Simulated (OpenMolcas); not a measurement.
MoCl2O2 (molybdenum dichloride dioxide): the dipole moment, rung by rung

The species is MoCl2O2 (5 atoms), meant as a singlet with charge 0. SMILES: `O=[Mo](=O)(Cl)Cl`. Geometry: relaxed at PBE0-D4/def2-TZVP.

Each level gives the dipole moment (D). The values are calculated.

```csv
level,kind,program,value (D)
HF/def2-SVP (core potential),Hartree–Fock,OpenMolcas,1.51
revPBE/def2-SVP (core potential),GGA,OpenMolcas,1.12
M06-L/def2-SVP (core potential),meta-GGA,OpenMolcas,1.03
TPSS/def2-SVP (core potential),meta-GGA,OpenMolcas,1.11
r2SCAN/def2-SVP (core potential),meta-GGA,OpenMolcas,1.17
B3LYP/def2-SVP (core potential),global hybrid,OpenMolcas,1.30
BHLYP/def2-SVP (core potential),global hybrid,OpenMolcas,1.37
PBE0/def2-SVP (core potential),global hybrid,OpenMolcas,1.22
```

The values span 1.03 to 1.51 D.

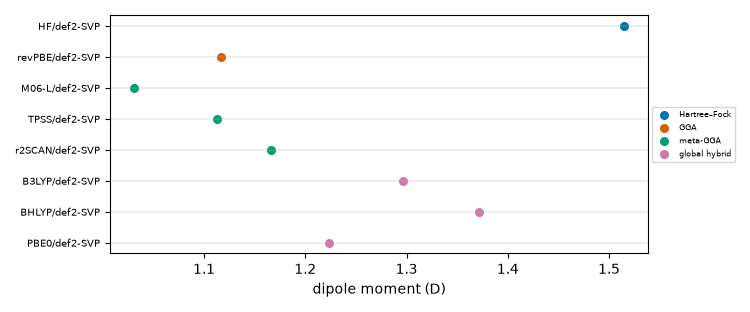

The values of the table, level by level.

Run times: 8 timed runs behind this (inputs of 5 atoms) needed 19 to 49 s of wall time each (median 38 s), on one thread of AMD EPYC 7R43 (Zen 3). Launch command of the longest: `pymolcas run.input > run.log`. The hosts were shared, so the times are rough.
